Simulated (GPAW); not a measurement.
# Property calculation, with input and output: CH2F2O

- system: CH2F2O, SMILES OC(F)F
- method: PBE/dzp, scalar-relativistic datasets (GPAW 26.7.0)

The geometry comes from this level: PBE0-D4/def2-TZVP.

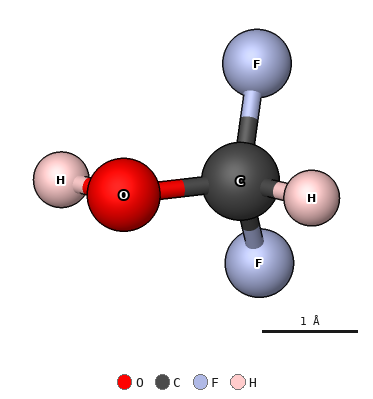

**Figure 1.** The structure (ball-and-stick view, seen at a tilt).

## The input (calc.py)
```python
import numpy as np
from ase.io import read
from ase.units import Debye
from gpaw import GPAW

# Geometry
atoms = read("run.xyz")
atoms.center(vacuum=4.5)

# DFT calculator
calculator = GPAW(mode="lcao", basis="dzp", h=0.18, xc="PBE", maxiter=150, txt="-")
atoms.calc = calculator

energy = atoms.get_potential_energy()
print(f"Energy                  {energy:.5f} eV")
forces = atoms.get_forces()
print("Forces (eV/Ang)")
for symbol, f in zip(atoms.symbols, forces):
    print(f'{symbol:2} {f[0]:9.4f} {f[1]:9.4f} {f[2]:9.4f}')
dipole = atoms.get_dipole_moment() / Debye
print(f"Dipole: {np.linalg.norm(dipole):.3f} D")
homo, lumo = calculator.get_homo_lumo()
print(f"HOMO = {homo:.3f} eV")
print(f"LUMO = {lumo:.3f} eV")
print(f"Gap = {lumo - homo:.3f} eV")
```

## File run.xyz
```
6

O      0.095100     0.985600    -0.438500
C      0.060600    -0.137800     0.302200
F      0.876300    -1.092500    -0.208200
F     -1.179700    -0.684300     0.315100
H     -0.176600     0.772900    -1.340300
H      0.366200     0.092100     1.323500
```

Run on 1 thread of Arm Neoverse V1, 24 GiB of memory available, shared host.

Command:
```bash
python3 calc.py
```

## Log
```
__  _  _
 | _ |_)|_||  |
 |__||  | ||/\| - 26.7.0

units:  Angstrom and eV
cores:  1
OpenMP: False

Versions:
  Python: 3.12.14
  ASE:    3.29.0
  Numpy:  2.5.5
  Scipy:  1.18.1
  Libxc:  7.0.0

        _gpaw.cpython-312-aarch64-linux-gnu.so

Input parameters:
  mode=LCAO(),
  basis={'default': 'dzp'},
  h=0.18,
  maxiter=150,
  xc=XC(name='PBE')
        .--------------------------.
       /|                          |
      / |                          |
     /  |                          |
    /   |                          |
   /    |                          |
  /     |                          |
 *      |                          |
 |      |                          |
 |      |          H               |
 |      |         CO               |
 |      |      F    F              |
 |      |         H                |
 |      |                          |
 |      .--------------------------.
 |     /                          /
 |    /                          /
 |   /                          /
 |  /                          /
 | /                          /
 |/                          /
 *--------------------------*

Atoms  # Å, Bohr magnetons
|   | symbol |        x |        y |        z |    initial magnetic moments |
|---|--------|----------|----------|----------|-----------------------------|
| 0 |      O | 5.774800 | 6.578100 | 5.401800 | ( 0.0000,  0.0000,  0.0000) |
| 1 |      C | 5.740300 | 5.454700 | 6.142500 | ( 0.0000,  0.0000,  0.0000) |
| 2 |      F | 6.556000 | 4.500000 | 5.632100 | ( 0.0000,  0.0000,  0.0000) |
| 3 |      F | 4.500000 | 4.908200 | 6.155400 | ( 0.0000,  0.0000,  0.0000) |
| 4 |      H | 5.503100 | 6.365400 | 4.500000 | ( 0.0000,  0.0000,  0.0000) |
| 5 |      H | 6.045900 | 5.684600 | 7.163800 | ( 0.0000,  0.0000,  0.0000) |

Unit cell  # Å
| periodic |         x |         y |         z |   lengths |    angles |
|----------|-----------|-----------|-----------|-----------|-----------|
|       no | 11.056000 |  0.000000 |  0.000000 | 11.056000 | 90.000000 |
|       no |  0.000000 | 11.078100 |  0.000000 | 11.078100 | 90.000000 |
|       no |  0.000000 |  0.000000 | 11.663800 | 11.663800 | 90.000000 |

Number of symmetries: 1
Symmetry operations  # r_c * U_cc + t_c -> r_c
|   | kind |            matrix            |
|---|------|------------------------------|
| 0 |  E   |  1, 0, 0,  0, 1, 0,  0, 0, 1 |

BZ-sampling:
  Number of BZ points: 1
  Number of IBZ points: 1

  Monkhorst-Pack size: [1, 1, 1]
  Monkhorst-Pack shift: [0, 0, 0]

K-points  # in reciprocal-cell coordinates
|   |                                coordinates |     weight |
|---|--------------------------------------------|------------|
| 0 | (  0.00000000,   0.00000000,   0.00000000) | 1.00000000 |

basis functions: 62
Spin-components: 1 (collinear spins)
Bands:           18
Projectors:      26
Spin-degeneracy: 2
Datatype:        <class 'float'>

  Storage: CPU
  Wave functions: 8_928 bytes (8_928 per core)

Parallelization:
  kpt:    1
  domain: 1
  band:   1

Density:
  Valence electrons: 26.0
  Components: 1
  Grid points: [60 60 64]
  Charge: 0.0  # |e|

Potential:
  Grid points: [60 60 64]

species:
  O:
    name:    Oxygen
    Z:       8.0
    valence: 6
    core:    2
    charge:  0.0  # [|e|]
    file:    O.PBE.gz
    compensation charges:
      type: gauss
      rc: 0.21  # [Å]
      lmax: 2
    cutoffs:
      filter: 1.17  # [Å]
      core: 0.83  # [Å]
    projectors
    | kind |    occ | energy [eV] | rcut [Å] |
    |------|--------|-------------|----------|
    |   2s |  2.000 |     -23.961 |    0.688 |
    |   2p |  4.000 |      -9.029 |    0.598 |
    |    s |        |       3.251 |    0.688 |
    |    p |        |      18.182 |    0.598 |
    |    d |        |       0.000 |    0.619 |

    LCAO basis set for O:
      Name: dzp
      File: O.dzp.basis.gz
      Number of radial functions: 5
      Number of spherical harmonics: 13
        l=0, rc=4.3438 Bohr: 2s-sz confined orbital
        l=1, rc=5.3906 Bohr: 2p-sz confined orbital
        l=0, rc=2.2969 Bohr: 2s-dz split-valence wave
        l=1, rc=2.8906 Bohr: 2p-dz split-valence wave
        l=2, rc=5.3906 Bohr: d-type Gaussian polarization
      Number of RI-basis functions 0

  C:
    name:    Carbon
    Z:       6.0
    valence: 4
    core:    2
    charge:  0.0  # [|e|]
    file:    C.PBE.gz
    compensation charges:
      type: gauss
      rc: 0.20  # [Å]
      lmax: 2
    cutoffs:
      filter: 1.14  # [Å]
      core: 1.14  # [Å]
    projectors
    | kind |    occ | energy [eV] | rcut [Å] |
    |------|--------|-------------|----------|
    |   2s |  2.000 |     -13.751 |    0.635 |
    |   2p |  2.000 |      -5.284 |    0.635 |
    |    s |        |      13.461 |    0.635 |
    |    p |        |      21.927 |    0.635 |
    |    d |        |       0.000 |    0.635 |

    LCAO basis set for C:
      Name: dzp
      File: C.dzp.basis.gz
      Number of radial functions: 5
      Number of spherical harmonics: 13
        l=0, rc=5.5469 Bohr: 2s-sz confined orbital
        l=1, rc=6.6719 Bohr: 2p-sz confined orbital
        l=0, rc=3.0312 Bohr: 2s-dz split-valence wave
        l=1, rc=3.7500 Bohr: 2p-dz split-valence wave
        l=2, rc=6.6719 Bohr: d-type Gaussian polarization
      Number of RI-basis functions 0

  F:
    name:    Fluorine
    Z:       9.0
    valence: 7
    core:    2
    charge:  0.0  # [|e|]
    file:    F.PBE.gz
    compensation charges:
      type: gauss
      rc: 0.20  # [Å]
      lmax: 2
    cutoffs:
      filter: 1.14  # [Å]
      core: 0.74  # [Å]
    projectors
    | kind |    occ | energy [eV] | rcut [Å] |
    |------|--------|-------------|----------|
    |   2s |  2.000 |     -29.898 |    0.635 |
    |   2p |  5.000 |     -11.110 |    0.635 |
    |    s |        |      -2.687 |    0.635 |
    |    p |        |      16.102 |    0.635 |
    |    d |        |       0.000 |    0.635 |

    LCAO basis set for F:
      Name: dzp
      File: F.dzp.basis.gz
      Number of radial functions: 5
      Number of spherical harmonics: 13
        l=0, rc=3.8594 Bohr: 2s-sz confined orbital
        l=1, rc=4.8750 Bohr: 2p-sz confined orbital
        l=0, rc=2.0156 Bohr: 2s-dz split-valence wave
        l=1, rc=2.6094 Bohr: 2p-dz split-valence wave
        l=2, rc=4.8750 Bohr: d-type Gaussian polarization
      Number of RI-basis functions 0

  H:
    name:    Hydrogen
    Z:       1.0
    valence: 1
    core:    0
    charge:  0.0  # [|e|]
    file:    H.PBE.gz
    compensation charges:
      type: gauss
      rc: 0.15  # [Å]
      lmax: 2
    cutoffs:
      filter: 0.85  # [Å]
      core: 0.53  # [Å]
    projectors
    | kind |    occ | energy [eV] | rcut [Å] |
    |------|--------|-------------|----------|
    |   1s |  1.000 |      -6.494 |    0.476 |
    |    s |        |      20.717 |    0.476 |
    |    p |        |       0.000 |    0.476 |

    LCAO basis set for H:
      Name: dzp
      File: H.dzp.basis.gz
      Number of radial functions: 3
      Number of spherical harmonics: 5
        l=0, rc=6.4219 Bohr: 1s-sz confined orbital
        l=0, rc=3.6094 Bohr: 1s-dz split-valence wave
        l=1, rc=6.4219 Bohr: p-type Gaussian polarization
      Number of RI-basis functions 0

Reference energy: -8521.622312  # eV

eigensolver:
  <gpaw.new.lcao.eigensolver.LCAOEigensolver object at 0xed52fb438cb0>
density mixing:
  MSR1-Mixer
  Pratt-step length: 0.05
  Maximum mixing coefficient: 0.75
  Old densities: 10
  SVD Regularization: 0.005
  Good broyden scale: 1.0
  Trust region scale: 1.0
  Backstep threshold: 4.0
  History deletion threshold: 6.0
  Fourier metric: weight=20.0, sigma=0.015

occupation numbers:
  # Zero width

FastPoissonSolver using
    Stencil: 6*3+1=19 point O(h^6) finite-difference Laplacian
    FFT axes: []
    FST axes: [np.int64(0), np.int64(1), np.int64(2)]

xc functional:
  name: PBE with 2 nearest neighbor stencil
interpolation: tri-quintic # 5. degree polynomial

        .--------------------------.
       /|                          |
      / |                          |
     /  |                          |
    /   |                          |
   /    |                          |
  /     |                          |
 *      |                          |
 |      |                          |
 |      |          H               |
 |      |         CO               |
 |      |      F    F              |
 |      |         H                |
 |      |                          |
 |      .--------------------------.
 |     /                          /
 |    /                          /
 |   /                          /
 |  /                          /
 | /                          /
 |/                          /
 *--------------------------*

Atoms  # Å, Bohr magnetons
|   | symbol |        x |        y |        z |    initial magnetic moments |
|---|--------|----------|----------|----------|-----------------------------|
| 0 |      O | 5.774800 | 6.578100 | 5.401800 | ( 0.0000,  0.0000,  0.0000) |
| 1 |      C | 5.740300 | 5.454700 | 6.142500 | ( 0.0000,  0.0000,  0.0000) |
| 2 |      F | 6.556000 | 4.500000 | 5.632100 | ( 0.0000,  0.0000,  0.0000) |
| 3 |      F | 4.500000 | 4.908200 | 6.155400 | ( 0.0000,  0.0000,  0.0000) |
| 4 |      H | 5.503100 | 6.365400 | 4.500000 | ( 0.0000,  0.0000,  0.0000) |
| 5 |      H | 6.045900 | 5.684600 | 7.163800 | ( 0.0000,  0.0000,  0.0000) |

Unit cell  # Å
| periodic |         x |         y |         z |   lengths |    angles |
|----------|-----------|-----------|-----------|-----------|-----------|
|       no | 11.056000 |  0.000000 |  0.000000 | 11.056000 | 90.000000 |
|       no |  0.000000 | 11.078100 |  0.000000 | 11.078100 | 90.000000 |
|       no |  0.000000 |  0.000000 | 11.663800 | 11.663800 | 90.000000 |

Number of symmetries: 1
Symmetry operations  # r_c * U_cc + t_c -> r_c
|   | kind |            matrix            |
|---|------|------------------------------|
| 0 |  E   |  1, 0, 0,  0, 1, 0,  0, 0, 1 |

BZ-sampling:
  Number of BZ points: 1
  Number of IBZ points: 1

  Monkhorst-Pack size: [1, 1, 1]
  Monkhorst-Pack shift: [0, 0, 0]

K-points  # in reciprocal-cell coordinates
|   |                                coordinates |     weight |
|---|--------------------------------------------|------------|
| 0 | (  0.00000000,   0.00000000,   0.00000000) | 1.00000000 |

basis functions: 62
Spin-components: 1 (collinear spins)
Bands:           18
Projectors:      26
Spin-degeneracy: 2
Datatype:        <class 'float'>

  Storage: CPU
  Wave functions: 8_928 bytes (8_928 per core)

Parallelization:
  kpt:    1
  domain: 1
  band:   1

Density:
  Valence electrons: 26.0
  Components: 1
  Grid points: [60 60 64]
  Charge: 0.0  # |e|

Potential:
  Grid points: [60 60 64]

species:
  O:
    name:    Oxygen
    Z:       8.0
    valence: 6
    core:    2
    charge:  0.0  # [|e|]
    file:    O.PBE.gz
    compensation charges:
      type: gauss
      rc: 0.21  # [Å]
      lmax: 2
    cutoffs:
      filter: 1.17  # [Å]
      core: 0.83  # [Å]
    projectors
    | kind |    occ | energy [eV] | rcut [Å] |
    |------|--------|-------------|----------|
    |   2s |  2.000 |     -23.961 |    0.688 |
    |   2p |  4.000 |      -9.029 |    0.598 |
    |    s |        |       3.251 |    0.688 |
    |    p |        |      18.182 |    0.598 |
    |    d |        |       0.000 |    0.619 |

    LCAO basis set for O:
      Name: dzp
      File: O.dzp.basis.gz
      Number of radial functions: 5
      Number of spherical harmonics: 13
        l=0, rc=4.3438 Bohr: 2s-sz confined orbital
        l=1, rc=5.3906 Bohr: 2p-sz confined orbital
        l=0, rc=2.2969 Bohr: 2s-dz split-valence wave
        l=1, rc=2.8906 Bohr: 2p-dz split-valence wave
        l=2, rc=5.3906 Bohr: d-type Gaussian polarization
      Number of RI-basis functions 0

  C:
    name:    Carbon
    Z:       6.0
    valence: 4
    core:    2
    charge:  0.0  # [|e|]
    file:    C.PBE.gz
    compensation charges:
      type: gauss
      rc: 0.20  # [Å]
      lmax: 2
    cutoffs:
      filter: 1.14  # [Å]
      core: 1.14  # [Å]
    projectors
    | kind |    occ | energy [eV] | rcut [Å] |
    |------|--------|-------------|----------|
    |   2s |  2.000 |     -13.751 |    0.635 |
    |   2p |  2.000 |      -5.284 |    0.635 |
    |    s |        |      13.461 |    0.635 |
    |    p |        |      21.927 |    0.635 |
    |    d |        |       0.000 |    0.635 |

    LCAO basis set for C:
      Name: dzp
      File: C.dzp.basis.gz
      Number of radial functions: 5
      Number of spherical harmonics: 13
        l=0, rc=5.5469 Bohr: 2s-sz confined orbital
        l=1, rc=6.6719 Bohr: 2p-sz confined orbital
        l=0, rc=3.0312 Bohr: 2s-dz split-valence wave
        l=1, rc=3.7500 Bohr: 2p-dz split-valence wave
        l=2, rc=6.6719 Bohr: d-type Gaussian polarization
      Number of RI-basis functions 0

  F:
    name:    Fluorine
    Z:       9.0
    valence: 7
    core:    2
    charge:  0.0  # [|e|]
    file:    F.PBE.gz
    compensation charges:
      type: gauss
      rc: 0.20  # [Å]
      lmax: 2
    cutoffs:
      filter: 1.14  # [Å]
      core: 0.74  # [Å]
    projectors
    | kind |    occ | energy [eV] | rcut [Å] |
    |------|--------|-------------|----------|
    |   2s |  2.000 |     -29.898 |    0.635 |
    |   2p |  5.000 |     -11.110 |    0.635 |
    |    s |        |      -2.687 |    0.635 |
    |    p |        |      16.102 |    0.635 |
    |    d |        |       0.000 |    0.635 |

    LCAO basis set for F:
      Name: dzp
      File: F.dzp.basis.gz
      Number of radial functions: 5
      Number of spherical harmonics: 13
        l=0, rc=3.8594 Bohr: 2s-sz confined orbital
        l=1, rc=4.8750 Bohr: 2p-sz confined orbital
        l=0, rc=2.0156 Bohr: 2s-dz split-valence wave
        l=1, rc=2.6094 Bohr: 2p-dz split-valence wave
        l=2, rc=4.8750 Bohr: d-type Gaussian polarization
      Number of RI-basis functions 0

  H:
    name:    Hydrogen
    Z:       1.0
    valence: 1
    core:    0
    charge:  0.0  # [|e|]
    file:    H.PBE.gz
    compensation charges:
      type: gauss
      rc: 0.15  # [Å]
      lmax: 2
    cutoffs:
      filter: 0.85  # [Å]
      core: 0.53  # [Å]
    projectors
    | kind |    occ | energy [eV] | rcut [Å] |
    |------|--------|-------------|----------|
    |   1s |  1.000 |      -6.494 |    0.476 |
    |    s |        |      20.717 |    0.476 |
    |    p |        |       0.000 |    0.476 |

    LCAO basis set for H:
      Name: dzp
      File: H.dzp.basis.gz
      Number of radial functions: 3
      Number of spherical harmonics: 5
        l=0, rc=6.4219 Bohr: 1s-sz confined orbital
        l=0, rc=3.6094 Bohr: 1s-dz split-valence wave
        l=1, rc=6.4219 Bohr: p-type Gaussian polarization
      Number of RI-basis functions 0

Reference energy: -8521.622312  # eV

eigensolver:
  <gpaw.new.lcao.eigensolver.LCAOEigensolver object at 0xed52fb36bf50>
density mixing:
  MSR1-Mixer
  Pratt-step length: 0.05
  Maximum mixing coefficient: 0.75
  Old densities: 10
  SVD Regularization: 0.005
  Good broyden scale: 1.0
  Trust region scale: 1.0
  Backstep threshold: 4.0
  History deletion threshold: 6.0
  Fourier metric: weight=20.0, sigma=0.015

occupation numbers:
  # Zero width

FastPoissonSolver using
    Stencil: 6*3+1=19 point O(h^6) finite-difference Laplacian
    FFT axes: []
    FST axes: [np.int64(0), np.int64(1), np.int64(2)]

xc functional:
  name: PBE with 2 nearest neighbor stencil
interpolation: tri-quintic # 5. degree polynomial

Initialization done in: 3.854 s

convergence criteria:
- Maximum [total energy] change in last 3 cyles: 0.0005 eV / valence electron
- Maximum integral of absolute [dens]ity change: 0.0001 electrons / valence electron
- Maximum integral of absolute [eigenst]ate change: 4e-08 eV^2 / valence electron
maximum number of iterations: 150

SCF iterations
|iter     |     time |      energy | eigst |  dens |
|---------|----------|-------------|-------|-------|
|iter:   1| 00:00:04 |  -30.442199 |      c|       |
|iter:   2| 00:00:05 |  -30.184493 |      c| -0.98 |
|iter:   3| 00:00:05 |  -29.235255 |      c| -1.01 |
|iter:   4| 00:00:06 |  -29.225541 |      c| -1.60 |
|iter:   5| 00:00:06 |  -29.223103c|      c| -2.10 |
|iter:   6| 00:00:07 |  -29.223064c|      c| -2.95 |
|iter:   7| 00:00:07 |  -29.223061c|      c| -3.55 |
|iter:   8| 00:00:08 |  -29.223061c|      c| -3.99 |
|iter:   9| 00:00:09 |  -29.223061c|      c| -4.57c|

Converged in 9 steps
SCF loop duration: 4.236 s (0.471 s/step)
Energy contributions relative to reference atoms: (reference = -8521.622312)

Energy contributions:
  Kinetic:          37.346165
  Coulomb:         -35.342480
  Zero:              0.852775
  External:          0.000000
  Xc:              -32.079520
  Entropy:           0.000000
  Spinorbit:         0.000000
  ----------------------------
  Free energy:     -29.223061
  Extrapolated:    -29.223061

dipole moment: (-0.000356, 0.125439, -0.099237)  # |e|*Ang

Fermi level: -3.149
Eigenvalues  # (at kpt = [0.000, 0.000, 0.000])
| band index |      eig [eV] | occ [0-2] |
|------------|---------------|-----------|
|          0 |       -31.614 |     2.000 |
|        ... |               |           |
|          5 |       -13.443 |     2.000 |
|          6 |       -13.439 |     2.000 |
|          7 |       -10.629 |     2.000 |
|          8 |        -9.751 |     2.000 |
|          9 |        -9.073 |     2.000 |
|         10 |        -9.045 |     2.000 |
|         11 |        -8.594 |     2.000 |
|         12 |        -7.625 |     2.000 |
|         13 |         1.327 |     0.000 |
|         14 |         2.537 |     0.000 |
|         15 |         3.394 |     0.000 |
|         16 |         4.034 |     0.000 |
|         17 |         6.121 |     0.000 |

Gap: 8.952 eV
Transition (v -> c):
  (s=0, k=0, n=12, [0.00, 0.00, 0.00]) -> (s=0, k=0, n=13, [0.00, 0.00, 0.00])
No difference between direct/indirect transitions
vacuum-level: 0.000  # V
Energy                  -29.22306 eV

Forces  # eV/Ang
|        x |        y |        z |
|----------|----------|----------|
|  0.40400 |  1.62243 |  0.48531 |  # O    0
|  0.03843 |  0.13234 |  0.00985 |  # C    1
|  0.91764 | -1.01988 | -0.52513 |  # F    2
| -1.38885 | -0.64290 |  0.05461 |  # F    3
| -0.34149 | -0.37815 | -1.03142 |  # H    4
|  0.26898 |  0.27883 |  0.86053 |  # H    5

Force computation time: 0.150  # s
Forces (eV/Ang)
O     0.4040    1.6224    0.4853
C     0.0384    0.1323    0.0099
F     0.9176   -1.0199   -0.5251
F    -1.3889   -0.6429    0.0546
H    -0.3415   -0.3781   -1.0314
H     0.2690    0.2788    0.8605
Dipole: 0.768 D
HOMO = -7.625 eV
LUMO = 1.327 eV
Gap = 8.952 eV
```

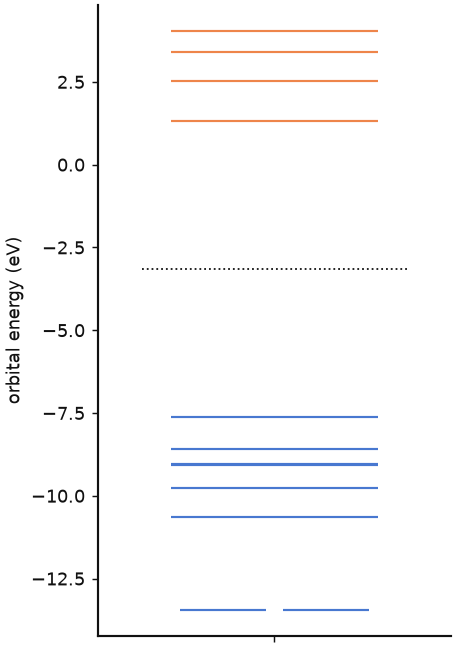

**Figure 2.** Orbital energies near the frontier; the dotted line parts filled from empty levels, and levels within 0.02 eV of each other stand side by side. Highest filled −7.62 eV, lowest empty 1.33 eV, 8.95 eV apart.

## Key numbers

- outcome: converged
- energy relative to the program's reference atoms: −29.2231 eV
- basis functions: 62
- largest force: 1.741 eV/Å
- HOMO: −7.62 eV
- LUMO: 1.33 eV
- dipole moment: 0.77 D
- wall time: 8.9 s
- peak memory: 0.56 GiB
